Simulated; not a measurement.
```xyz
9
charge 1, multiplicity 1
C    -0.5062    1.7456   -1.0274
C    -0.1880    0.5354   -0.6829
Si    0.8261   -0.7959   -0.2724
O     0.3736   -1.3140    1.4461
H     0.2043    2.5715   -1.0195
H    -1.5238    1.9751   -1.3477
H     0.6090   -2.0853   -0.9483
H     0.6005   -0.7610    2.2085
H    -0.3953   -1.8713    1.6436
```

What structure does this define?

The species is C2H5OSi(+). This geometry has C1 symmetry. Coordination, clear cases only: 1 C trigonal planar; 1 C bent; 1 Si trigonal pyramidal.

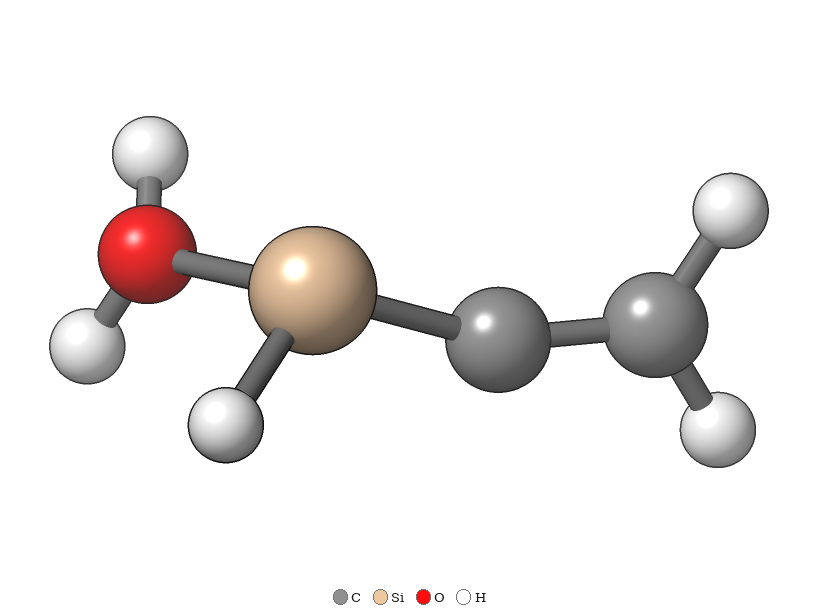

Figure made from data computed with an electronic-structure code.

Time and hardware: the wB97M-V/def2-TZVPP run behind this (9 atoms in its input) took 8.5 s of wall time on 2 threads of Intel Xeon Platinum 8259CL. The host was shared with other jobs. The program was a development build.
